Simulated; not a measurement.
## Run report: SiNH4, geometry relaxation

- system: SiNH4, multiplicity 2
- method: B3LYP/def2-SVP, UKS

Figures and captions count atoms from 1; the log counts them from 0 in places.

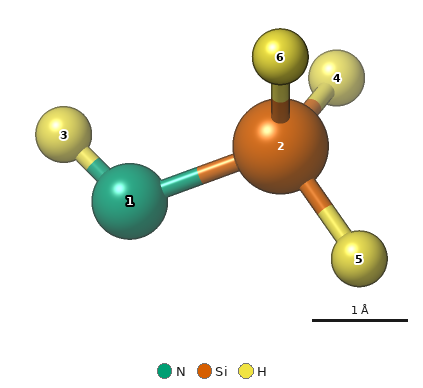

Figure 1. The input geometry (ball-and-stick view, seen at a tilt; atoms are numbered from 1 in the order of the input). Bond lengths as drawn: H–N 1.01 Å, H–Si 1.48 to 1.49 Å and N–Si 1.73 Å.

**The input**
```yaml
crystal:
  periodic: [false, false, false]
  atoms:
    - {symbol: "N", position_ang: [0.196900, 0.625800, 0.025200]}
    - {symbol: Si, position_ang: [0.611700, -0.820500, 0.880200]}
    - {symbol: H, position_ang: [0.764100, 1.439300, 0.222200]}
    - {symbol: H, position_ang: [1.982600, -1.276500, 0.525400]}
    - {symbol: H, position_ang: [-0.378200, -1.853400, 0.488500]}
    - {symbol: H, position_ang: [0.571600, -0.627700, 2.355400]}
basis:
  gaussian: {orbitals: def2-SVP}
total_charge: 0
magnetization: {spin_polarized: true, initial_magnetization: 1}
hamiltonian: {xc: {name: B3LYP}}
relax: {}
```

Run as:
```bash
dft run run.yaml --threads 1 --pin off --max-ram 3480MiB --events-out events.jsonl --progress --plain --runs-dir runs
```

**What the program printed**
```
The last accepted step is kept in runs//last_step.txt (removed where the run ends without a failure and the disk answers)
Functional definition: B3LYP
  name "B3LYP"
  parameter a0 = 0.2
  parameter ax = 0.72
  parameter ac = 0.81
  exchange = (1 - a0 - ax)*slater_x + ax*b88_x + a0*exact_x
  correlation = (1 - ac)*vwn_rpa_c + ac*lyp_c
554 factors; integrals over basis functions are off by at most 1.5e-4 eV
mean field evaluation 1: about -9423.4557 eV, gradient 3.0e1 eV
mean field evaluation 2: about -9414.1291 eV, gradient 5.1e1 eV
mean field evaluation 4: about -9427.8192 eV, gradient 1.1e0 eV
mean field evaluation 8: about -9427.8349 eV, gradient 1.9e-2 eV
mean field evaluation 16: about -9427.8349 eV, gradient 3.6e-5 eV
mean field -9427.83491562 eV, -346.4665427332 hartree, gradient 3.6e-5 eV, S^2 0.753356; 2 other end points of the search recorded, 0 dependent functions left out
the calculation of the forces begins
reference -9427.83513178 eV, -346.4665506768 hartree; 13, 12 occupied and 39, 40 virtual orbitals, 554 factors
relax step   1: F+E_penalty+E_count = -9427.83491562 eV  Δ(F+E_penalty+E_count) = +0.000e0 eV  max|allowed force component| = 5.912e-1 eV/Å  Δτ_max = 0.0000 Å  (38 SCF iters, accepted)
these checks for a lower state are left out or cut short: starts, cluster_reference, orbital_swaps, neighbouring_geometries, increment
554 factors; integrals over basis functions are off by at most 1.6e-4 eV
mean field -9427.85891572 eV, -346.4674247204 hartree, gradient 5.7e-5 eV, S^2 0.753419; 0 other end points of the search recorded, 0 dependent functions left out
the calculation of the forces begins
reference -9427.85913250 eV, -346.4674326868 hartree; 13, 12 occupied and 39, 40 virtual orbitals, 554 factors
relax step   2: F+E_penalty+E_count = -9427.85891572 eV  Δ(F+E_penalty+E_count) = -2.400e-2 eV  max|allowed force component| = 3.400e-1 eV/Å  Δτ_max = 0.0469 Å  (30 SCF iters, accepted)
these checks for a lower state are left out or cut short: starts, cluster_reference, orbital_swaps, neighbouring_geometries, increment
554 factors; integrals over basis functions are off by at most 1.6e-4 eV
mean field evaluation 32: about -9427.8656 eV, gradient 5.9e-5 eV
mean field -9427.86563042 eV, -346.4676714812 hartree, gradient 5.9e-5 eV, S^2 0.753405; 0 other end points of the search recorded, 0 dependent functions left out
the calculation of the forces begins
reference -9427.86584707 eV, -346.4676794430 hartree; 13, 12 occupied and 39, 40 virtual orbitals, 554 factors
relax step   3: F+E_penalty+E_count = -9427.86563042 eV  Δ(F+E_penalty+E_count) = -6.715e-3 eV  max|allowed force component| = 1.512e-1 eV/Å  Δτ_max = 0.0116 Å  (30 SCF iters, accepted)
these checks for a lower state are left out or cut short: starts, cluster_reference, orbital_swaps, neighbouring_geometries, increment
554 factors; integrals over basis functions are off by at most 1.6e-4 eV
mean field -9427.86839377 eV, -346.4677730325 hartree, gradient 6.1e-5 eV, S^2 0.753388; 0 other end points of the search recorded, 0 dependent functions left out
the calculation of the forces begins
reference -9427.86860986 eV, -346.4677809734 hartree; 13, 12 occupied and 39, 40 virtual orbitals, 554 factors
relax step   4: F+E_penalty+E_count = -9427.86839377 eV  Δ(F+E_penalty+E_count) = -2.763e-3 eV  max|allowed force component| = 1.110e-1 eV/Å  Δτ_max = 0.0237 Å  (28 SCF iters, accepted)
these checks for a lower state are left out or cut short: starts, cluster_reference, orbital_swaps, neighbouring_geometries, increment
554 factors; integrals over basis functions are off by at most 1.6e-4 eV
mean field -9427.86931983 eV, -346.4678070644 hartree, gradient 6.3e-5 eV, S^2 0.753376; 0 other end points of the search recorded, 0 dependent functions left out
the calculation of the forces begins
reference -9427.86953563 eV, -346.4678149948 hartree; 13, 12 occupied and 39, 40 virtual orbitals, 554 factors
relax step   5: F+E_penalty+E_count = -9427.86931983 eV  Δ(F+E_penalty+E_count) = -9.261e-4 eV  max|allowed force component| = 2.912e-2 eV/Å  Δτ_max = 0.0115 Å  (31 SCF iters, accepted)
these checks for a lower state are left out or cut short: starts, cluster_reference, orbital_swaps, neighbouring_geometries, increment
554 factors; integrals over basis functions are off by at most 1.6e-4 eV
mean field -9427.86944707 eV, -346.4678117405 hartree, gradient 8.8e-6 eV, S^2 0.753374; 0 other end points of the search recorded, 0 dependent functions left out
the calculation of the forces begins
reference -9427.86966279 eV, -346.4678196680 hartree; 13, 12 occupied and 39, 40 virtual orbitals, 554 factors
relax step   6: F+E_penalty+E_count = -9427.86944707 eV  Δ(F+E_penalty+E_count) = -1.272e-4 eV  max|allowed force component| = 1.253e-2 eV/Å  Δτ_max = 0.0059 Å  (28 SCF iters, accepted)
these checks for a lower state are left out or cut short: starts, cluster_reference, orbital_swaps, neighbouring_geometries, increment
554 factors; integrals over basis functions are off by at most 1.6e-4 eV
mean field -9427.86945561 eV, -346.4678120541 hartree, gradient 3.7e-5 eV, S^2 0.753374; 0 other end points of the search recorded, 0 dependent functions left out
the calculation of the forces begins
reference -9427.86967134 eV, -346.4678199822 hartree; 13, 12 occupied and 39, 40 virtual orbitals, 554 factors
relax step   7: F+E_penalty+E_count = -9427.86945561 eV  Δ(F+E_penalty+E_count) = -8.534e-6 eV  max|allowed force component| = 1.216e-3 eV/Å  Δτ_max = 0.0009 Å  (24 SCF iters, accepted)
554 factors; integrals over basis functions are off by at most 1.6e-4 eV
mean field evaluation 64: about -9427.8695 eV, gradient 4.7e-3 eV
```

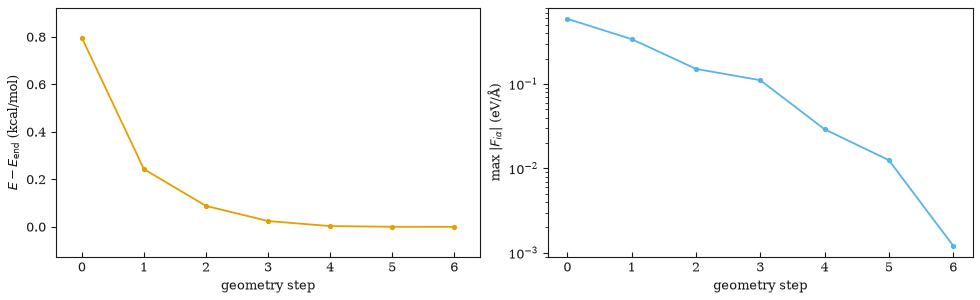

Figure 2. Progress of the relaxation, step by step (the first geometry is step 0 here and step 1 in the log).

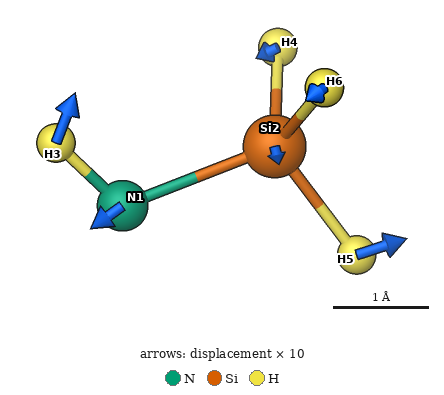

Figure 3. The starting structure with the displacements as blue arrows, magnified 10 times (ball-and-stick view, seen at a tilt). The two geometries are laid on each other by the best rigid fit. Over 6 geometry steps the energy falls by 0.80 kcal/mol. Largest force component: 0.59 eV/Å at the start, 0.0012 eV/Å at the end. The atom that moves furthest after the best rigid fit is H3 (0.058 Å). By element the largest moves are H 0.058 Å, N 0.043 Å, Si 0.021 Å. Among the contacts that change: N1–Si2 1.731 → 1.769 Å, N1–H3 1.011 → 1.032 Å, Si2–H4 1.488 → 1.498 Å. Among the angles that change: Si2–N1–H3 116.2° → 111.2°, N1–Si2–H5 107.0° → 109.6°. (Atoms are counted from 1 in the order of the input.)

```
mean field -9427.86945561 eV, -346.4678120541 hartree, gradient 3.7e-5 eV, S^2 0.753374; 3 other end points of the search recorded, 0 dependent functions left out
the calculation of the forces begins
reference -9427.86967134 eV, -346.4678199822 hartree; 13, 12 occupied and 39, 40 virtual orbitals, 554 factors
Total energy: -9427.86967134 eV, -346.4678199822 hartree
Atom 0 at     0.180018     0.653749    -0.002642 Å, force    -0.001216     0.000381     0.000969 eV/Å
Atom 1 at     0.594208    -0.827979     0.871232 Å, force     0.001083    -0.000229    -0.000829 eV/Å
Atom 2 at     0.806200     1.429649     0.261808 Å, force     0.000627     0.000016    -0.000534 eV/Å
Atom 3 at     1.979820    -1.261793     0.500813 Å, force    -0.000043    -0.000149     0.000625 eV/Å
Atom 4 at    -0.366390    -1.903563     0.513783 Å, force    -0.000284    -0.000282    -0.000225 eV/Å
Atom 5 at     0.554844    -0.603063     2.351906 Å, force    -0.000167     0.000263    -0.000006 eV/Å
Dipole moment:     0.232677     0.047281     0.185175 e Å
```

**Trajectory as extended XYZ (Å, eV, eV/Å), 7 frames, from step=1 to step=7**
```
6
Properties=species:S:1:pos:R:3:forces:R:3 step=1 energy=-9427.83492
N     0.1969    0.6258    0.0252   -0.5839   0.1496  -0.5661
Si    0.6117   -0.8205    0.8802   -0.0948  -0.5851   0.1862
H     0.7641    1.4393    0.2222    0.4741   0.5912   0.1973
H     1.9826   -1.2765    0.5254    0.1887  -0.0512  -0.0764
H    -0.3782   -1.8534    0.4885    0.0305  -0.1519   0.0663
H     0.5716   -0.6277    2.3554   -0.0146   0.0474   0.1927
6
Properties=species:S:1:pos:R:3:forces:R:3 step=2 energy=-9427.85892
N     0.1993    0.6446    0.0171   -0.3100   0.1953  -0.3400
Si    0.5960   -0.8249    0.8718    0.1102  -0.3107   0.2165
H     0.7840    1.4572    0.2338    0.1711   0.0863   0.1179
H     1.9773   -1.2746    0.5127    0.0470  -0.0074  -0.0353
H    -0.3694   -1.8954    0.5075    0.0013   0.0203  -0.0028
H     0.5615   -0.6198    2.3539   -0.0196   0.0162   0.0437
6
Properties=species:S:1:pos:R:3:forces:R:3 step=3 energy=-9427.86563
N     0.1944    0.6496    0.0080   -0.1129   0.1466  -0.1512
Si    0.5960   -0.8282    0.8732    0.0990  -0.1020   0.1199
H     0.7916    1.4561    0.2425    0.0319  -0.0865   0.0593
H     1.9801   -1.2739    0.5029   -0.0236   0.0150   0.0098
H    -0.3674   -1.9017    0.5127   -0.0008   0.0273  -0.0094
H     0.5541   -0.6149    2.3577    0.0064  -0.0004  -0.0285
6
Properties=species:S:1:pos:R:3:forces:R:3 step=4 energy=-9427.86839
N     0.1883    0.6495    0.0019   -0.1000   0.0706  -0.1110
Si    0.5942   -0.8279    0.8715    0.0688  -0.0857   0.0850
H     0.7991    1.4383    0.2563    0.0486   0.0135   0.0371
H     1.9802   -1.2653    0.5003   -0.0204   0.0030   0.0097
H    -0.3677   -1.9023    0.5128    0.0007   0.0079  -0.0010
H     0.5547   -0.6052    2.3541    0.0023  -0.0093  -0.0198
6
Properties=species:S:1:pos:R:3:forces:R:3 step=5 energy=-9427.86932
N     0.1793    0.6531   -0.0043    0.0175   0.0099   0.0143
Si    0.5956   -0.8264    0.8727   -0.0075  -0.0291  -0.0021
H     0.8038    1.4309    0.2588   -0.0032   0.0005  -0.0020
H     1.9811   -1.2638    0.5023   -0.0135   0.0128   0.0021
H    -0.3671   -1.8995    0.5122    0.0059  -0.0052   0.0067
H     0.5560   -0.6073    2.3551    0.0009   0.0110  -0.0191
6
Properties=species:S:1:pos:R:3:forces:R:3 step=6 energy=-9427.86945
N     0.1805    0.6537   -0.0033   -0.0028  -0.0075   0.0028
Si    0.5938   -0.8284    0.8711    0.0048   0.0125  -0.0022
H     0.8061    1.4295    0.2627    0.0014   0.0004  -0.0001
H     1.9799   -1.2611    0.5009   -0.0016  -0.0035  -0.0006
H    -0.3670   -1.9040    0.5139    0.0006  -0.0001  -0.0006
H     0.5553   -0.6027    2.3516   -0.0024  -0.0018   0.0006
6
Properties=species:S:1:pos:R:3:forces:R:3 step=7 energy=-9427.86946
N     0.1800    0.6537   -0.0026   -0.0012   0.0004   0.0010
Si    0.5942   -0.8280    0.8712    0.0011  -0.0002  -0.0008
H     0.8062    1.4296    0.2618    0.0006   0.0000  -0.0005
H     1.9798   -1.2618    0.5008    0.0000  -0.0001   0.0006
H    -0.3664   -1.9036    0.5138   -0.0003  -0.0003  -0.0002
H     0.5548   -0.6031    2.3519   -0.0002   0.0003   0.0000
```

**Summary**

```tsv
quantity	value
outcome	converged
total energy	−346.467820 hartree
basis functions	52
largest force	0.002 eV/Å
⟨S²⟩	0.753
SCF solution under orbital rotations	stable
dipole moment	1.45 D
hardware	1 thread of Arm Neoverse V1, 24 GiB of memory available, shared host
wall time	14 s
peak memory	0.12 GiB
```
